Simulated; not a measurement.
**Geometry relaxation of Si$_{2}$H$_{6}$O$_{7}$**

System: Si$_{2}$H$_{6}$O$_{7}$, SMILES O[Si](O)(O)O[Si](O)(O)O.
Method: r2SCAN/def2-SVP, RKS.

The geometry comes from this level: PBE0-D4/def2-TZVP. Figures and captions count atoms from 1; the log counts them from 0 in places.

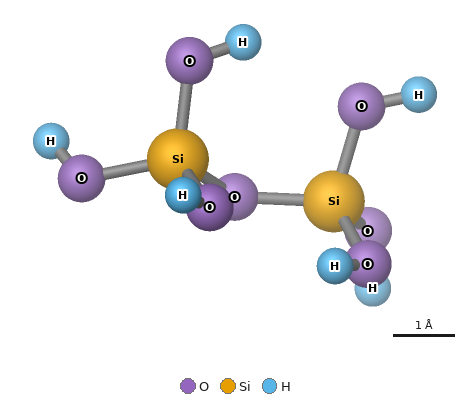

*The starting structure (ball-and-stick view, seen at a tilt).*

Input
```yaml
crystal:
  periodic: [false, false, false]
  atoms:
    - {symbol: O, position_ang: [-1.128140, 0.998840, -1.724240]}
    - {symbol: Si, position_ang: [-0.854130, -0.483910, -1.106030]}
    - {symbol: O, position_ang: [-1.046820, -1.569940, -2.294730]}
    - {symbol: O, position_ang: [-1.861390, -0.881060, 0.125650]}
    - {symbol: O, position_ang: [0.618750, -0.535010, -0.414950]}
    - {symbol: Si, position_ang: [1.132590, 0.243100, 0.919230]}
    - {symbol: O, position_ang: [0.783030, 1.812660, 0.597270]}
    - {symbol: O, position_ang: [2.730280, 0.115100, 1.165410]}
    - {symbol: O, position_ang: [0.368200, -0.341800, 2.234310]}
    - {symbol: H, position_ang: [-0.705570, 1.712520, -1.234420]}
    - {symbol: H, position_ang: [-0.763300, -1.305240, -3.170900]}
    - {symbol: H, position_ang: [-2.798580, -0.930510, -0.066820]}
    - {symbol: H, position_ang: [1.023560, 2.464470, 1.256880]}
    - {symbol: H, position_ang: [3.031800, -0.654930, 1.649410]}
    - {symbol: H, position_ang: [-0.530270, -0.644320, 2.063930]}
basis:
  gaussian:
    orbitals: def2-SVP
hamiltonian:
  xc: r2scan
relax: {}
```

Run on 8 threads of AMD EPYC (Zen 5), 32 GiB of memory available, shared host.

Run as:
```bash
dft run job.yaml --threads 8 --pin off --max-ram 17400MiB --events-out events.jsonl --progress --plain --runs-dir runs
```

The program's output
```
The last accepted step is kept in runs//last_step.txt (removed where the run ends without a failure and the disk answers)
Functional definition: r2SCAN
  name "r2SCAN"
  parameter k0 = 0.174
  parameter k1 = 0.065
  parameter a1 = 4.9479
  exchange = r2scan_x(k0 = k0, k1 = k1, a1 = a1)
  correlation = r2scan_c
1741 factors; their error is unknown
mean field evaluation 1: about -30144.3907 eV, gradient 1.2e2 eV
mean field evaluation 2: about -30112.7037 eV, gradient 1.8e2 eV
mean field evaluation 4: about -30168.5631 eV, gradient 5.5e0 eV
mean field evaluation 8: about -30168.6233 eV, gradient 1.2e-1 eV
mean field evaluation 16: about -30168.5328 eV, gradient 2.7e-5 eV
mean field -30168.53283367 eV, -1108.6731326714 hartree, gradient 2.7e-5 eV, S^2 0.000000; 0 other end points of the search recorded, 0 dependent functions left out
the calculation of the forces begins
reference -30168.53284528 eV, -1108.6731330980 hartree; 45, 45 occupied and 119, 119 virtual orbitals, 1741 factors
relax step   1: F+E_penalty+E_count = -30168.53283367 eV  Δ(F+E_penalty+E_count) = +0.000e0 eV  max|allowed force component| = 6.610e-1 eV/Å  Δτ_max = 0.0000 Å  (27 SCF iters, accepted)
these checks for a lower state are left out or cut short: starts, cluster_reference, orbital_swaps, neighbouring_geometries, increment
1741 factors; their error is unknown
mean field -30168.58274174 eV, -1108.6749667591 hartree, gradient 8.2e-6 eV, S^2 0.000000; 0 other end points of the search recorded, 0 dependent functions left out
the calculation of the forces begins
reference -30168.58275338 eV, -1108.6749671869 hartree; 45, 45 occupied and 119, 119 virtual orbitals, 1741 factors
relax step   2: F+E_penalty+E_count = -30168.58274174 eV  Δ(F+E_penalty+E_count) = -4.991e-2 eV  max|allowed force component| = 3.727e-1 eV/Å  Δτ_max = 0.0280 Å  (29 SCF iters, accepted)
these checks for a lower state are left out or cut short: starts, cluster_reference, orbital_swaps, neighbouring_geometries, increment
1741 factors; their error is unknown
mean field -30168.61172675 eV, -1108.6760319386 hartree, gradient 1.0e-5 eV, S^2 0.000000; 0 other end points of the search recorded, 0 dependent functions left out
the calculation of the forces begins
reference -30168.61173836 eV, -1108.6760323652 hartree; 45, 45 occupied and 119, 119 virtual orbitals, 1741 factors
relax step   3: F+E_penalty+E_count = -30168.61172675 eV  Δ(F+E_penalty+E_count) = -2.899e-2 eV  max|allowed force component| = 1.468e-1 eV/Å  Δτ_max = 0.0653 Å  (29 SCF iters, accepted)
these checks for a lower state are left out or cut short: starts, cluster_reference, orbital_swaps, neighbouring_geometries, increment
1741 factors; their error is unknown
mean field evaluation 32: about -30168.6756 eV, gradient 3.1e0 eV
mean field -30168.61671530 eV, -1108.6762152645 hartree, gradient 8.6e-6 eV, S^2 0.000000; 0 other end points of the search recorded, 0 dependent functions left out
the calculation of the forces begins
reference -30168.61672679 eV, -1108.6762156866 hartree; 45, 45 occupied and 119, 119 virtual orbitals, 1741 factors
relax step   4: F+E_penalty+E_count = -30168.61671530 eV  Δ(F+E_penalty+E_count) = -4.989e-3 eV  max|allowed force component| = 1.031e-1 eV/Å  Δτ_max = 0.0605 Å  (28 SCF iters, accepted)
these checks for a lower state are left out or cut short: starts, cluster_reference, orbital_swaps, neighbouring_geometries, increment
1741 factors; their error is unknown
mean field -30168.62072248 eV, -1108.6763625255 hartree, gradient 8.5e-6 eV, S^2 0.000000; 0 other end points of the search recorded, 0 dependent functions left out
the calculation of the forces begins
reference -30168.62073394 eV, -1108.6763629466 hartree; 45, 45 occupied and 119, 119 virtual orbitals, 1741 factors
relax step   5: F+E_penalty+E_count = -30168.62072248 eV  Δ(F+E_penalty+E_count) = -4.007e-3 eV  max|allowed force component| = 6.635e-2 eV/Å  Δτ_max = 0.0366 Å  (29 SCF iters, accepted)
these checks for a lower state are left out or cut short: starts, cluster_reference, orbital_swaps, neighbouring_geometries, increment
1741 factors; their error is unknown
mean field -30168.62154391 eV, -1108.6763927127 hartree, gradient 9.0e-6 eV, S^2 0.000000; 0 other end points of the search recorded, 0 dependent functions left out
the calculation of the forces begins
reference -30168.62155535 eV, -1108.6763931331 hartree; 45, 45 occupied and 119, 119 virtual orbitals, 1741 factors
relax step   6: F+E_penalty+E_count = -30168.62154391 eV  Δ(F+E_penalty+E_count) = -8.214e-4 eV  max|allowed force component| = 1.848e-2 eV/Å  Δτ_max = 0.0165 Å  (29 SCF iters, accepted)
these checks for a lower state are left out or cut short: starts, cluster_reference, orbital_swaps, neighbouring_geometries, increment
1741 factors; their error is unknown
mean field -30168.62164556 eV, -1108.6763964481 hartree, gradient 7.8e-6 eV, S^2 0.000000; 0 other end points of the search recorded, 0 dependent functions left out
the calculation of the forces begins
reference -30168.62165700 eV, -1108.6763968684 hartree; 45, 45 occupied and 119, 119 virtual orbitals, 1741 factors
relax step   7: F+E_penalty+E_count = -30168.62164556 eV  Δ(F+E_penalty+E_count) = -1.016e-4 eV  max|allowed force component| = 1.684e-2 eV/Å  Δτ_max = 0.0107 Å  (30 SCF iters, accepted)
these checks for a lower state are left out or cut short: starts, cluster_reference, orbital_swaps, neighbouring_geometries, increment
1741 factors; their error is unknown
mean field evaluation 64: about -30168.6217 eV, gradient 2.2e-5 eV
mean field -30168.62167069 eV, -1108.6763973715 hartree, gradient 2.2e-5 eV, S^2 0.000000; 0 other end points of the search recorded, 0 dependent functions left out
the calculation of the forces begins
reference -30168.62168212 eV, -1108.6763977918 hartree; 45, 45 occupied and 119, 119 virtual orbitals, 1741 factors
relax step   8: F+E_penalty+E_count = -30168.62167069 eV  Δ(F+E_penalty+E_count) = -2.513e-5 eV  max|allowed force component| = 1.657e-3 eV/Å  Δτ_max = 0.0020 Å  (23 SCF iters, accepted)
```

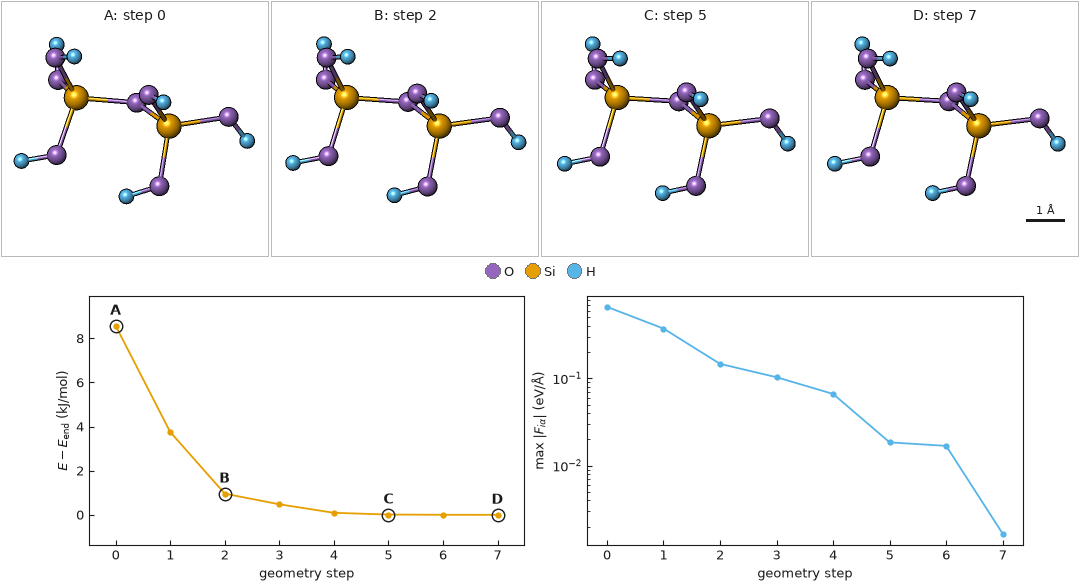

*Frames of the relaxation (ball-and-stick view, seen at a tilt) above the curves, on which the letters mark them (the first geometry is step 0 here and step 1 in the log).*

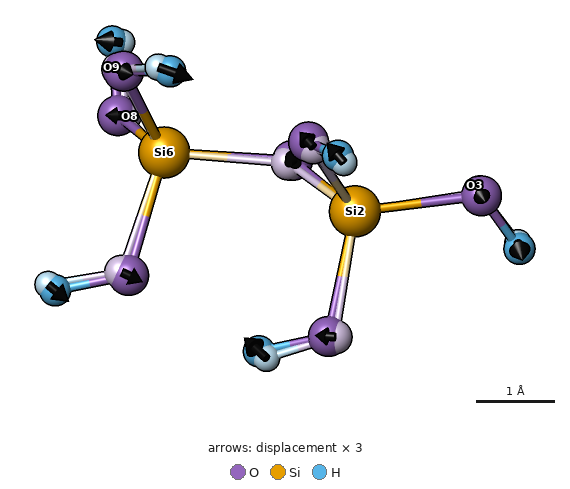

*Start (faint) and end (solid) with the displacements as black arrows, magnified 3 times (ball-and-stick view, seen at a tilt). The two geometries are laid on each other by the best rigid fit.*

Over 7 geometry steps the energy falls by 8.57 kJ/mol. Largest force component: 0.66 eV/Å at the start, 0.0017 eV/Å at the end. The largest moves after the best rigid fit, 0.16 Å, are those of H10 and H15. By element the largest moves are H 0.16 Å, O 0.11 Å, Si 0.03 Å. Distances before and after: Si2–O4 1.640 → 1.666 Å, Si2–O3 1.622 → 1.639 Å, O1–Si2 1.630 → 1.646 Å, O1–H10 0.963 → 0.973 Å. Among the angles that change: Si2–O5–Si6 128.2° → 122.3°, Si6–O9–H15 114.0° → 111.2°. (Atoms are counted from 1 in the order of the input.)

```
1741 factors; their error is unknown
mean field -30168.62167069 eV, -1108.6763973715 hartree, gradient 2.1e-5 eV, S^2 0.000000; 1 other end points of the search recorded, 0 dependent functions left out
the calculation of the forces begins
reference -30168.62168212 eV, -1108.6763977918 hartree; 45, 45 occupied and 119, 119 virtual orbitals, 1741 factors
Total energy: -30168.62168212 eV, -1108.6763977918 hartree
Atom 0 at    -1.080854     1.041248    -1.656759 Å, force     0.000411    -0.000999    -0.000235 eV/Å
Atom 1 at    -0.829674    -0.489115    -1.104359 Å, force     0.000904     0.001538     0.000581 eV/Å
Atom 2 at    -1.125724    -1.550364    -2.318346 Å, force    -0.000362     0.000785     0.000295 eV/Å
Atom 3 at    -1.787862    -0.903934     0.193289 Å, force    -0.000963    -0.000780     0.000339 eV/Å
Atom 4 at     0.690470    -0.596757    -0.463113 Å, force    -0.000442     0.000412     0.000302 eV/Å
Atom 5 at     1.133533     0.226491     0.900549 Å, force    -0.001657    -0.000894    -0.000102 eV/Å
Atom 6 at     0.753361     1.797976     0.500547 Å, force     0.000515     0.001122     0.000017 eV/Å
Atom 7 at     2.736383     0.158356     1.238036 Å, force    -0.000822     0.000191     0.000453 eV/Å
Atom 8 at     0.289231    -0.357093     2.187729 Å, force     0.000927    -0.000082    -0.000622 eV/Å
Atom 9 at    -0.579860     1.691311    -1.133295 Å, force    -0.000210    -0.000148    -0.000774 eV/Å
Atom 10 at    -0.876782    -1.251402    -3.200727 Å, force    -0.000525    -0.000289    -0.000307 eV/Å
Atom 11 at    -2.736846    -0.961998     0.030090 Å, force     0.000769    -0.000065    -0.000700 eV/Å
Atom 12 at     0.983754     2.477127     1.145720 Å, force     0.000411    -0.000933    -0.000076 eV/Å
Atom 13 at     3.017663    -0.598822     1.764827 Å, force     0.000458     0.000341     0.000340 eV/Å
Atom 14 at    -0.586783    -0.683052     1.915811 Å, force     0.000584    -0.000198     0.000490 eV/Å
Dipole moment:    -0.159459     0.137841     0.106978 e Å
```

Trajectory as extended XYZ (Å, eV, eV/Å), 8 frames, from step=1 to step=8
```
15
Properties=species:S:1:pos:R:3:forces:R:3 step=1 energy=-30168.53283
O    -1.1281    0.9988   -1.7242   -0.2315   0.4393  -0.3946
Si   -0.8541   -0.4839   -1.1060   -0.0971   0.0207  -0.1153
O    -1.0468   -1.5699   -2.2947   -0.1876  -0.5525  -0.2691
O    -1.8614   -0.8811    0.1257   -0.0817  -0.1276   0.6610
O     0.6188   -0.5350   -0.4149    0.4533  -0.3921  -0.3041
Si    1.1326    0.2431    0.9192    0.0630   0.0090   0.1386
O     0.7830    1.8127    0.5973   -0.2961   0.4535  -0.4082
O     2.7303    0.1151    1.1654    0.6156   0.1826  -0.0184
O     0.3682   -0.3418    2.2343   -0.0832  -0.1664   0.6061
H    -0.7056    1.7125   -1.2344    0.1673   0.2142   0.1760
H    -0.7633   -1.3052   -3.1709    0.0861   0.0750  -0.2538
H    -2.7986   -0.9305   -0.0668   -0.2953  -0.0291  -0.0671
H     1.0236    2.4645    1.2569    0.0905   0.2067   0.2049
H     3.0318   -0.6549    1.6494    0.0883  -0.2258   0.1370
H    -0.5303   -0.6443    2.0639   -0.2915  -0.1075  -0.0930
15
Properties=species:S:1:pos:R:3:forces:R:3 step=2 energy=-30168.58274
O    -1.1195    1.0109   -1.7198   -0.1125   0.2888  -0.1994
Si   -0.8534   -0.4863   -1.1100   -0.0627   0.0895  -0.0881
O    -1.0646   -1.5732   -2.3067   -0.0999  -0.2809  -0.1814
O    -1.8537   -0.8815    0.1402   -0.1263  -0.0869   0.3727
O     0.6308   -0.5454   -0.4230    0.3158  -0.2731  -0.2119
Si    1.1369    0.2412    0.9199   -0.0109  -0.0258   0.1377
O     0.7738    1.8144    0.5837   -0.1479   0.3238  -0.1890
O     2.7417    0.1238    1.1816    0.3406   0.0729   0.0198
O     0.3552   -0.3501    2.2328   -0.0952  -0.1090   0.3388
H    -0.6791    1.7186   -1.2276    0.0758   0.0187   0.0851
H    -0.7831   -1.3072   -3.1875    0.0295   0.0403  -0.0543
H    -2.7972   -0.9294   -0.0436   -0.0678  -0.0115  -0.0346
H     1.0084    2.4753    1.2430    0.0363   0.0389   0.0558
H     3.0453   -0.6475    1.6703   -0.0012  -0.0648   0.0353
H    -0.5416   -0.6635    2.0469   -0.0736  -0.0207  -0.0867
15
Properties=species:S:1:pos:R:3:forces:R:3 step=3 energy=-30168.61173
O    -1.0993    1.0320   -1.6959   -0.0143  -0.0069  -0.0176
Si   -0.8460   -0.4896   -1.1126   -0.0045   0.1468  -0.0003
O    -1.1004   -1.5682   -2.3232   -0.0130   0.0140   0.0514
O    -1.8264   -0.8891    0.1708   -0.0224  -0.0162  -0.0036
O     0.6598   -0.5704   -0.4425    0.0995  -0.0859  -0.0668
Si    1.1404    0.2351    0.9151   -0.1150  -0.0436   0.0806
O     0.7588    1.8116    0.5451    0.0170   0.0209   0.0072
O     2.7511    0.1417    1.2159   -0.0413   0.0329  -0.0150
O     0.3221   -0.3602    2.2174    0.0174   0.0041   0.0155
H    -0.6223    1.7159   -1.1956    0.0017  -0.1043   0.0262
H    -0.8281   -1.2940   -3.2070    0.0006   0.0264   0.0512
H    -2.7762   -0.9329    0.0043    0.0537   0.0004  -0.0193
H     0.9801    2.4852    1.2001    0.0066  -0.0526  -0.0212
H     3.0508   -0.6266    1.7163   -0.0521   0.0181  -0.0167
H    -0.5642   -0.6904    1.9918    0.0660   0.0459  -0.0716
15
Properties=species:S:1:pos:R:3:forces:R:3 step=4 energy=-30168.61672
O    -1.0977    1.0344   -1.6719    0.0357  -0.0140   0.0503
Si   -0.8469   -0.4917   -1.1009    0.0033   0.0372  -0.1031
O    -1.1071   -1.5687   -2.3116   -0.0122   0.0428   0.0062
O    -1.8272   -0.8982    0.1800   -0.0250  -0.0110  -0.0098
O     0.6670   -0.5765   -0.4473    0.0204  -0.0177  -0.0137
Si    1.1350    0.2427    0.9077    0.0336  -0.0690   0.0785
O     0.7603    1.8200    0.5353    0.0170   0.0179   0.0154
O     2.7450    0.1532    1.2130   -0.0365  -0.0007   0.0263
O     0.3054   -0.3495    2.2035   -0.0228   0.0029  -0.0588
H    -0.5940    1.6853   -1.1519   -0.0328   0.0115  -0.0287
H    -0.8327   -1.2810   -3.1909   -0.0098  -0.0061   0.0380
H    -2.7729   -0.9536   -0.0089    0.0610  -0.0033   0.0373
H     1.0042    2.4822    1.1951   -0.0257  -0.0272  -0.0610
H     3.0310   -0.6187    1.7165   -0.0175   0.0296  -0.0197
H    -0.5694   -0.6798    1.9325    0.0113   0.0070   0.0429
15
Properties=species:S:1:pos:R:3:forces:R:3 step=5 energy=-30168.62072
O    -1.0912    1.0422   -1.6611    0.0232  -0.0664   0.0247
Si   -0.8371   -0.4889   -1.1042    0.0112   0.0574  -0.0200
O    -1.1190   -1.5569   -2.3171    0.0003   0.0341   0.0148
O    -1.8000   -0.9038    0.1892   -0.0257   0.0000  -0.0195
O     0.6801   -0.5878   -0.4561    0.0199  -0.0172  -0.0135
Si    1.1339    0.2323    0.9051   -0.0340  -0.0376   0.0353
O     0.7567    1.8052    0.5104    0.0143   0.0100   0.0273
O     2.7401    0.1558    1.2297   -0.0359  -0.0033   0.0091
O     0.2921   -0.3516    2.1972    0.0350   0.0160  -0.0637
H    -0.5857    1.6928   -1.1426   -0.0123  -0.0068  -0.0029
H    -0.8529   -1.2656   -3.1973   -0.0064  -0.0017   0.0106
H    -2.7483   -0.9569    0.0179    0.0163  -0.0034   0.0175
H     0.9882    2.4780    1.1625   -0.0096  -0.0025  -0.0221
H     3.0246   -0.6112    1.7407   -0.0045   0.0112  -0.0033
H    -0.5817   -0.6839    1.9258    0.0082   0.0104   0.0055
15
Properties=species:S:1:pos:R:3:forces:R:3 step=6 energy=-30168.62154
O    -1.0855    1.0417   -1.6541    0.0087  -0.0086   0.0019
Si   -0.8312   -0.4894   -1.1040   -0.0149   0.0047   0.0123
O    -1.1256   -1.5498   -2.3195    0.0076   0.0062   0.0066
O    -1.7894   -0.9078    0.1932    0.0032   0.0058  -0.0185
O     0.6886   -0.5952   -0.4619    0.0066  -0.0057  -0.0045
Si    1.1337    0.2279    0.9012   -0.0100   0.0168   0.0044
O     0.7565    1.8003    0.4995    0.0065  -0.0142   0.0120
O     2.7367    0.1575    1.2389   -0.0096  -0.0045  -0.0053
O     0.2876   -0.3522    2.1892    0.0049  -0.0030  -0.0109
H    -0.5812    1.6921   -1.1341   -0.0037  -0.0051   0.0018
H    -0.8654   -1.2552   -3.2002   -0.0047   0.0002   0.0050
H    -2.7390   -0.9595    0.0307    0.0051  -0.0012   0.0009
H     0.9816    2.4783    1.1479   -0.0001  -0.0031  -0.0043
H     3.0193   -0.6063    1.7556   -0.0028   0.0062   0.0001
H    -0.5868   -0.6827    1.9175    0.0032   0.0055  -0.0016
15
Properties=species:S:1:pos:R:3:forces:R:3 step=7 energy=-30168.62165
O    -1.0820    1.0410   -1.6557   -0.0023  -0.0007   0.0003
Si   -0.8302   -0.4895   -1.1041    0.0168   0.0024  -0.0031
O    -1.1240   -1.5505   -2.3188   -0.0040   0.0007  -0.0048
O    -1.7880   -0.9059    0.1930   -0.0033   0.0002   0.0073
O     0.6901   -0.5964   -0.4629   -0.0042   0.0036   0.0028
Si    1.1337    0.2272    0.9005   -0.0015  -0.0156  -0.0071
O     0.7551    1.7986    0.4998   -0.0043   0.0064  -0.0022
O     2.7366    0.1568    1.2372    0.0028   0.0004   0.0056
O     0.2888   -0.3556    2.1877    0.0006   0.0021   0.0008
H    -0.5802    1.6909   -1.1328   -0.0003  -0.0005  -0.0008
H    -0.8751   -1.2508   -3.2010   -0.0010  -0.0010   0.0037
H    -2.7374   -0.9608    0.0316   -0.0012  -0.0008  -0.0028
H     0.9820    2.4780    1.1458    0.0024  -0.0002   0.0019
H     3.0172   -0.6005    1.7643   -0.0014   0.0030  -0.0021
H    -0.5868   -0.6824    1.9154    0.0008   0.0000   0.0004
15
Properties=species:S:1:pos:R:3:forces:R:3 step=8 energy=-30168.62167
O    -1.0809    1.0412   -1.6568    0.0004  -0.0010  -0.0002
Si   -0.8297   -0.4891   -1.1044    0.0009   0.0015   0.0006
O    -1.1257   -1.5504   -2.3183   -0.0004   0.0008   0.0003
O    -1.7879   -0.9039    0.1933   -0.0010  -0.0008   0.0003
O     0.6905   -0.5968   -0.4631   -0.0004   0.0004   0.0003
Si    1.1335    0.2265    0.9005   -0.0017  -0.0009  -0.0001
O     0.7534    1.7980    0.5005    0.0005   0.0011   0.0000
O     2.7364    0.1584    1.2380   -0.0008   0.0002   0.0005
O     0.2892   -0.3571    2.1877    0.0009  -0.0001  -0.0006
H    -0.5799    1.6913   -1.1333   -0.0002  -0.0001  -0.0008
H    -0.8768   -1.2514   -3.2007   -0.0005  -0.0003  -0.0003
H    -2.7368   -0.9620    0.0301    0.0008  -0.0001  -0.0007
H     0.9838    2.4771    1.1457    0.0004  -0.0009  -0.0001
H     3.0177   -0.5988    1.7648    0.0005   0.0003   0.0003
H    -0.5868   -0.6831    1.9158    0.0006  -0.0002   0.0005
```

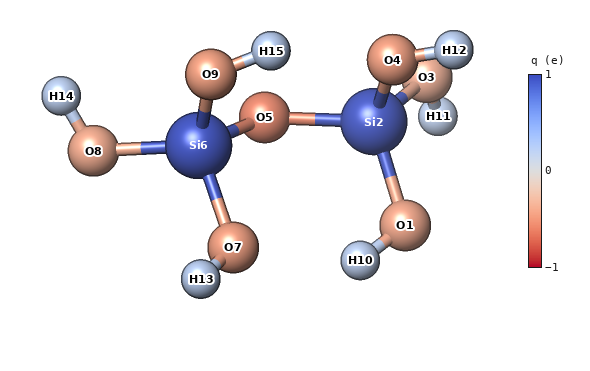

*Mulliken charges, as the colour of each atom (ball-and-stick view, seen at a tilt; atoms are numbered from 1 in the order of the input; Mulliken charges depend strongly on the basis).*

By element: O −0.60 to −0.41, Si +0.96 and H +0.21 to +0.22 e.

Summary

| quantity | value |
| --- | --- |
| outcome | converged |
| total energy | −1108.676398 hartree |
| basis functions | 164 |
| largest force | 0.002 eV/Å |
| SCF solution under orbital rotations | stable |
| dipole moment | 1.14 D |
| wall time | 7.8 s (CPU time 52 s) |
| peak memory | 0.32 GiB |
